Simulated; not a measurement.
## CH₈BN: geometry relaxation (part 1 of 2)

The run: geometry relaxation of CH₈BN. Method and program: RHF/def2-SVP.

The input holds or restrains some coordinates. It belongs to a series of runs on one base structure; here: pulled along the bonds that form and break, towards end B. Figures and captions count atoms from 1; the log counts them from 0 in places.

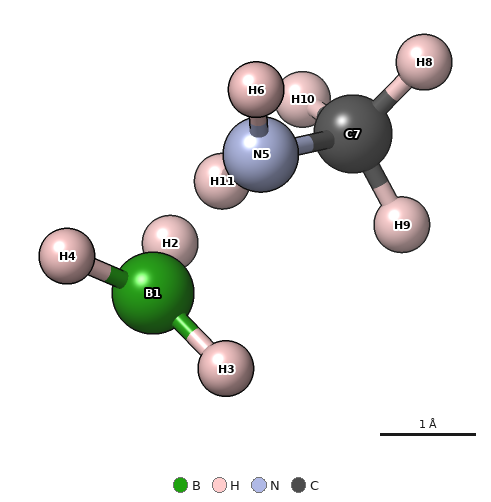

Figure 1. The starting structure (ball-and-stick view, seen at a tilt; atoms are numbered from 1 in the order of the input). Bond lengths as drawn: B–H 1.19 Å, C–H 1.11 Å, C–N 1.47 Å and H–N 1.06 to 1.30 Å.

### Results in brief

| quantity | value |
| --- | --- |
| outcome | converged under the restraints of the input |
| total energy | −3307.4139 eV |
| mean-field energy | −3307.4139 eV |
| largest force (length of the vector) at the end, held atoms and coordinates included | 2.681 eV/Å |
| hardware | 1 thread of Arm Neoverse V1, 24 GiB of memory available, shared host |
| wall time | 18 s |
| peak memory | 0.12 GiB |

### Input file
```yaml
crystal:
  periodic: [false, false, false]
  atoms:
    - { symbol: B, position_ang: [0.0, 0.0, 0.0] }
    - { symbol: H, position_ang: [0.0, 0.0, 1.54] }
    - { symbol: H, position_ang: [1.0305, 0.0, -0.595] }
    - { symbol: H, position_ang: [-1.0305, 0.0, -0.595] }
    - { symbol: "N", position_ang: [0.0773, -1.7539, 0.5833] }
    - { symbol: H, position_ang: [-0.441, -2.5119, 0.0539] }
    - { symbol: C, position_ang: [0.8576, -2.0964, 1.7812] }
    - { symbol: H, position_ang: [0.9977, -3.1964, 1.8301] }
    - { symbol: H, position_ang: [1.849, -1.5995, 1.7321] }
    - { symbol: H, position_ang: [0.3162, -1.7522, 2.687] }
    - { symbol: H, position_ang: [0.0395, -0.8969, 1.5631] }
basis:
  gaussian: { orbitals: def2-SVP }
hamiltonian:
  xc: hf
relax:
  f_tol: 0.15
  max_steps: 25
  restrain:
    - { distance: [0, 4], at: 1.55, k: 30.0 }
    - { distance: [10, 1], at: 0.66, k: 30.0 }
    - { distance: [0, 1], at: 2.39, k: 30.0 }
    - { distance: [10, 4], at: 2.26, k: 30.0 }
output:
  orbitals: {}
```

Launch command:
```bash
dft run input.yaml --threads 1 --pin off --max-ram 2048MiB --backend cpu --events-out ev --progress --plain --runs-dir out
```

### Output
```
The last accepted step is kept in [file] (removed where the run ends without a failure and the disk answers)
Engine: dft, aarch64-unknown-linux-gnu
Functional definition: HF
  exchange = exact_x
  correlation = 0
939 factors; integrals over basis functions are off by at most 3.2e-4 eV
mean field evaluation 1: about -3299.1988 eV, gradient 3.0e1 eV
mean field evaluation 2: about -3299.2000 eV, gradient 3.0e1 eV
mean field evaluation 4: about -3301.6075 eV, gradient 3.7e0 eV
mean field evaluation 8: about -3301.6542 eV, gradient 3.4e-2 eV
mean field -3301.65420734 eV, -121.3335541781 hartree, gradient 2.7e-5 eV, S^2 0.000000; 0 other end points of the search recorded, 0 dependent functions left out
the calculation of the forces begins
reference -3301.65420734 eV, -121.3335541781 hartree; 13, 13 occupied and 69, 69 virtual orbitals, 939 factors
relax step   1: F+E_penalty+E_count = -3301.65420734 eV  Δ(F+E_penalty+E_count) = +0.000e0 eV  max|allowed force component| = 5.718e0 eV/Å  E_restraint = 26.79627761 eV  max|allowed force component, restraints' pulls added| = 2.739e1 eV/Å  Δτ_max = 0.0000 Å  (26 SCF iters, accepted)
  distance B 0 - N 4 = 1.8500 Å
  distance H 10 - H 1 = 0.8981 Å
  distance B 0 - H 1 = 1.5400 Å
  distance H 10 - N 4 = 1.3023 Å
these checks for a lower state are left out or cut short: starts, cluster_reference, orbital_swaps, neighbouring_geometries, increment
939 factors; integrals over basis functions are off by at most 7.5e-4 eV
mean field evaluation 16: about -3303.0861 eV, gradient 4.1e-5 eV
mean field -3303.08613525 eV, -121.3861765582 hartree, gradient 4.1e-5 eV, S^2 0.000000; 0 other end points of the search recorded, 0 dependent functions left out
[... from here on the field's lines of each further geometry are left out, up to the last ...]
relax step   2: F+E_penalty+E_count = -3303.08613525 eV  Δ(F+E_penalty+E_count) = -1.432e0 eV  max|allowed force component| = 7.139e0 eV/Å  E_restraint = 11.40109016 eV  max|allowed force component, restraints' pulls added| = 1.914e1 eV/Å  Δτ_max = 0.1946 Å  (28 SCF iters, accepted)
relax step   3: F+E_penalty+E_count = -3304.48096450 eV  Δ(F+E_penalty+E_count) = -1.395e0 eV  max|allowed force component| = 5.894e0 eV/Å  E_restraint = 3.21195581 eV  max|allowed force component, restraints' pulls added| = 9.601e0 eV/Å  Δτ_max = 0.1948 Å  (28 SCF iters, accepted)
relax step   4: F+E_penalty+E_count = -3305.79203385 eV  Δ(F+E_penalty+E_count) = -1.311e0 eV  max|allowed force component| = 3.084e0 eV/Å  E_restraint = 0.20237130 eV  max|allowed force component, restraints' pulls added| = 2.765e0 eV/Å  Δτ_max = 0.1934 Å  (29 SCF iters, accepted)
relax step   5: F+E_penalty+E_count = -3306.16612504 eV  Δ(F+E_penalty+E_count) = -3.741e-1 eV  max|allowed force component| = 8.015e0 eV/Å  E_restraint = 0.12873113 eV  max|allowed force component, restraints' pulls added| = 7.769e0 eV/Å  Δτ_max = 0.1939 Å  (28 SCF iters, accepted)
relax step   6: F+E_penalty+E_count = -3307.01590876 eV  Δ(F+E_penalty+E_count) = -8.498e-1 eV  max|allowed force component| = 1.858e0 eV/Å  E_restraint = 0.16731070 eV  max|allowed force component, restraints' pulls added| = 2.282e0 eV/Å  Δτ_max = 0.1919 Å  (29 SCF iters, accepted)
relax step   7: F+E_penalty+E_count = -3307.21739159 eV  Δ(F+E_penalty+E_count) = -2.015e-1 eV  max|allowed force component| = 2.148e0 eV/Å  E_restraint = 0.16263176 eV  max|allowed force component, restraints' pulls added| = 1.705e0 eV/Å  Δτ_max = 0.2000 Å  (29 SCF iters, accepted)
relax step   8: F+E_penalty+E_count = -3307.34330787 eV  Δ(F+E_penalty+E_count) = -1.259e-1 eV  max|allowed force component| = 2.244e0 eV/Å  E_restraint = 0.20829956 eV  max|allowed force component, restraints' pulls added| = 1.549e0 eV/Å  Δτ_max = 0.1954 Å  (29 SCF iters, accepted)
relax step   9: F+E_penalty+E_count = -3307.38142416 eV  Δ(F+E_penalty+E_count) = -3.812e-2 eV  max|allowed force component| = 2.687e0 eV/Å  E_restraint = 0.17245605 eV  max|allowed force component, restraints' pulls added| = 7.844e-1 eV/Å  Δτ_max = 0.2000 Å  (29 SCF iters, accepted)
relax step  10: F+E_penalty+E_count = -3307.40851534 eV  Δ(F+E_penalty+E_count) = -2.709e-2 eV  max|allowed force component| = 2.406e0 eV/Å  E_restraint = 0.15949261 eV  max|allowed force component, restraints' pulls added| = 1.651e-1 eV/Å  Δτ_max = 0.1256 Å  (22 SCF iters, accepted)
the calculation of the forces begins
reference -3307.41389311 eV, -121.5452187260 hartree; 13, 13 occupied and 69, 69 virtual orbitals, 939 factors
relax step  11: F+E_penalty+E_count = -3307.41389311 eV  Δ(F+E_penalty+E_count) = -5.378e-3 eV  max|allowed force component| = 2.418e0 eV/Å  E_restraint = 0.15973682 eV  max|allowed force component, restraints' pulls added| = 3.152e-2 eV/Å  Δτ_max = 0.0963 Å  (22 SCF iters, accepted)
```

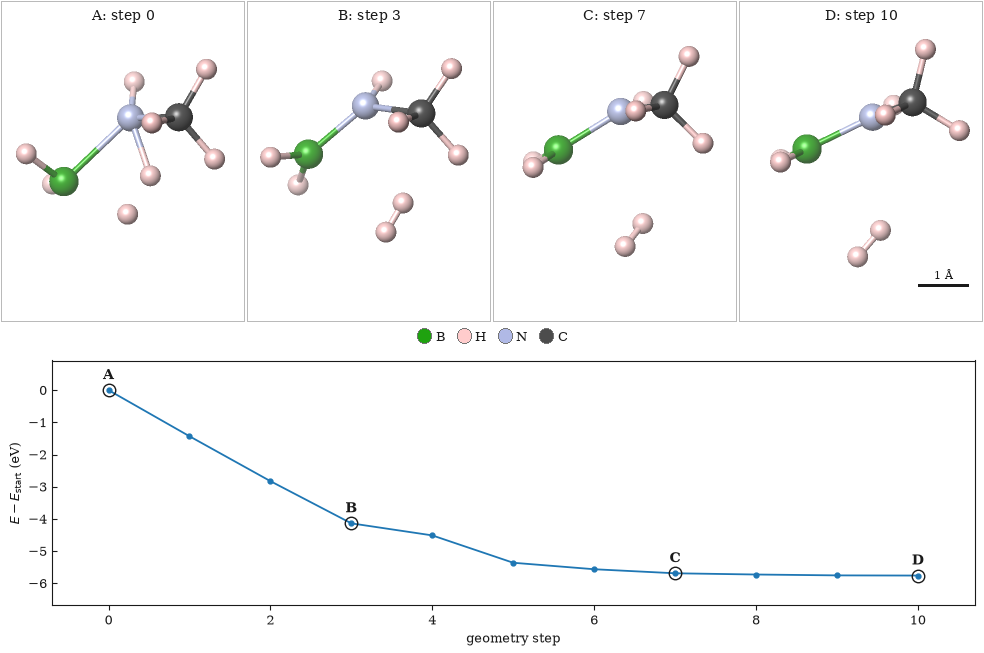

Figure 2. Frames of the restrained relaxation (ball-and-stick view, seen at a tilt) above the curves, on which the letters mark them (the first geometry is step 0 here and step 1 in the log).

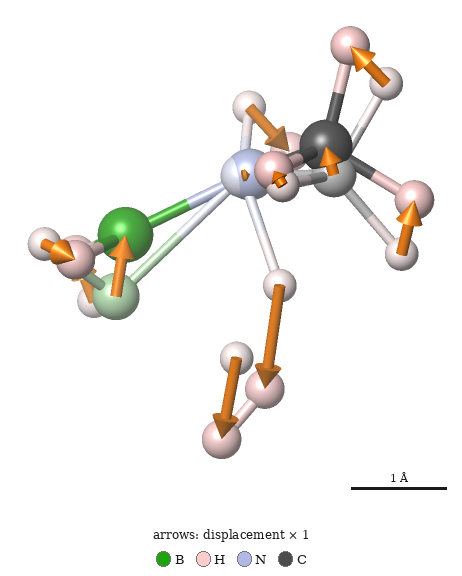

Figure 3. Start (faint) and end (solid) with the displacements as orange arrows, at true length (ball-and-stick view, seen at a tilt). The two geometries are laid on each other by the best rigid fit. The atom that moves furthest after the best rigid fit is H11 (1.15 Å). By element the largest moves are H 1.15 Å, B 0.66 Å, C 0.31 Å, N 0.08 Å. Among the contacts that change: N5–H11 1.302 → 2.278 Å, B1–N5 1.850 → 1.463 Å, H2–H11 0.898 → 0.710 Å, N5–H6 1.060 → 1.000 Å. Among the angles that change: H3–B1–N5 97.0° → 119.3°, H4–B1–N5 101.2° → 118.4°, B1–N5–C7 120.0° → 126.7°. The energy falls by 5.760 eV in 10 geometry steps. The largest force component goes from 5.7 to 2.4 eV/Å. (Atoms are counted from 1 in the order of the input.)

```
  distance B 0 - N 4 = 1.4625 Å
  distance H 10 - H 1 = 0.7101 Å
  distance B 0 - H 1 = 2.4028 Å
  distance H 10 - N 4 = 2.2780 Å
939 factors; integrals over basis functions are off by at most 4.7e-4 eV
mean field -3307.41389311 eV, -121.5452187260 hartree, gradient 3.2e-5 eV, S^2 0.000000; 1 other end points of the search recorded, 0 dependent functions left out
the calculation of the forces begins
reference -3307.41389311 eV, -121.5452187260 hartree; 13, 13 occupied and 69, 69 virtual orbitals, 939 factors
Total energy: -3307.41389311 eV, -121.5452187260 hartree
Atom 0 at     0.162389    -0.576911    -0.165490 Å, force    -0.156051    -2.418049     1.147287 eV/Å
Atom 1 at    -0.421436     0.765823     1.739669 Å, force     0.036812     1.718654     0.099292 eV/Å
Atom 2 at     1.189957     0.038877    -0.128209 Å, force     0.009553     0.002501    -0.020853 eV/Å
Atom 3 at    -0.757965    -0.247018    -0.861771 Å, force     0.015977     0.009883     0.013324 eV/Å
Atom 4 at     0.030111    -1.795584     0.632226 Å, force     0.341468     1.751301    -1.738026 eV/Å
Atom 5 at    -0.821877    -2.314936     0.572382 Å, force    -0.017974     0.010482    -0.009207 eV/Å
Atom 6 at     0.999062    -2.331117     1.551177 Å, force     0.029775    -0.000322     0.014611 eV/Å
Atom 7 at     1.281848    -3.356608     1.301802 Å, force    -0.019749    -0.031520    -0.014253 eV/Å
Atom 8 at     1.902628    -1.725606     1.522669 Å, force     0.019574     0.017856     0.018490 eV/Å
Atom 9 at     0.626649    -2.330180     2.580793 Å, force     0.021360    -0.002798     0.014755 eV/Å
Atom 10 at    -0.495067     0.066061     1.835450 Å, force    -0.280745    -1.057988     0.474580 eV/Å
Dipole moment:    -0.038963    -0.244110     0.177166 e Å
```

### Trajectory as extended XYZ (Å, eV, eV/Å), 10 of the 11 frames kept, from step=1 to step=11
```
11
Properties=species:S:1:pos:R:3:forces:R:3 step=1 energy=-3301.65421
B     0.0000    0.0000    0.0000    0.7399  -5.7179   1.9097
H     0.0000    0.0000    1.5400   -0.0161   3.6687  -0.6044
H     1.0305    0.0000   -0.5950    0.4514   1.5823   0.4884
H    -1.0305    0.0000   -0.5950   -0.5184   1.0381   0.7129
N     0.0773   -1.7539    0.5833   -0.6127  -0.9346  -2.1031
H    -0.4410   -2.5119    0.0539    1.0742   1.5119   1.9070
C     0.8576   -2.0964    1.7812    1.3306  -2.2010  -0.9209
H     0.9977   -3.1964    1.8301   -0.0584   0.7689   0.2997
H     1.8490   -1.5995    1.7321   -0.4825  -0.4815   0.3336
H     0.3162   -1.7522    2.6870    0.6742  -0.5828   0.3872
H     0.0395   -0.8969    1.5631   -2.5821   1.3479  -2.4100
11
Properties=species:S:1:pos:R:3:forces:R:3 step=2 energy=-3303.08614
B     0.0093   -0.1446   -0.1192    0.0880  -7.1387   0.9595
H     0.0007    0.0290    1.7324   -0.1881   1.7073   0.2671
H     1.0533    0.0209   -0.6049    0.8667   1.7341   0.4005
H    -1.0496    0.0125   -0.5992   -0.5815   1.0841   0.3207
N     0.1039   -1.7961    0.4549    1.2453   1.9569   0.3430
H    -0.4461   -2.5256    0.0509   -0.1348  -0.0918   0.3516
C     0.8510   -2.0995    1.7483    0.0187  -1.6370  -1.9483
H     0.9967   -3.1897    1.8329   -0.0082   0.4510  -0.0241
H     1.8434   -1.6072    1.7346   -0.5189  -0.3527   0.0800
H     0.3252   -1.7614    2.6811    0.3886  -0.5808  -0.5927
H     0.0085   -0.7455    1.6689   -1.1759   2.8676  -0.1573
```
